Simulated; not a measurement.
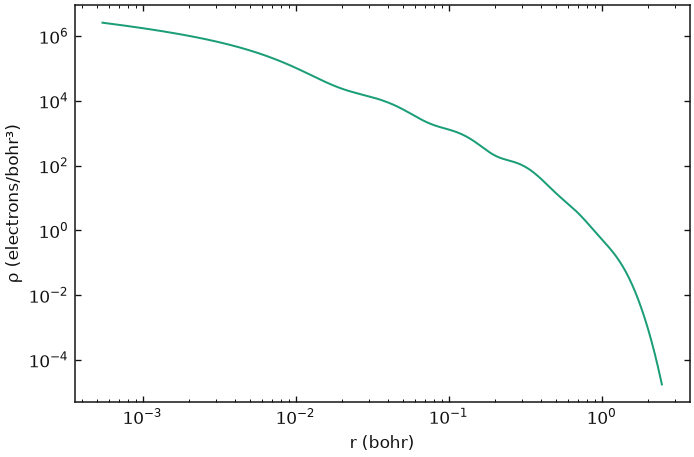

U²⁴⁺ (Z = 92, 68 electrons); electrons: [Xe] 4f12 6s2. All numbers are computed, not measured: scalar-relativistic Kohn-Sham, BLYP, spin-unpolarised, spherical densities, finite nucleus (the in-house radial solver).

The plot shows the electron density ρ(r) on a logarithmic scale.

> What does the plot show?

The density falls from 2.6×10⁶ electrons/bohr³ at the inner end (r = 0.00055 bohr) to 0.001 at r = 1.99 bohr, a common measure of the size of an atom or ion. The highest occupied orbital, 6s (⟨r⟩ = 1.07 bohr, −479.0 eV), is also the most diffuse and sets the fall-off far out: over the last part drawn ln ρ falls by 8.5 per bohr, against 2√(−2ε) = 12 for the pure exponential. The steps in the slope mark the shells; the radial density has its minima at 0.017, 0.075 and 0.21 bohr.

Time and hardware: the run behind this took 0.13 s of wall time on one thread (processor not recorded).
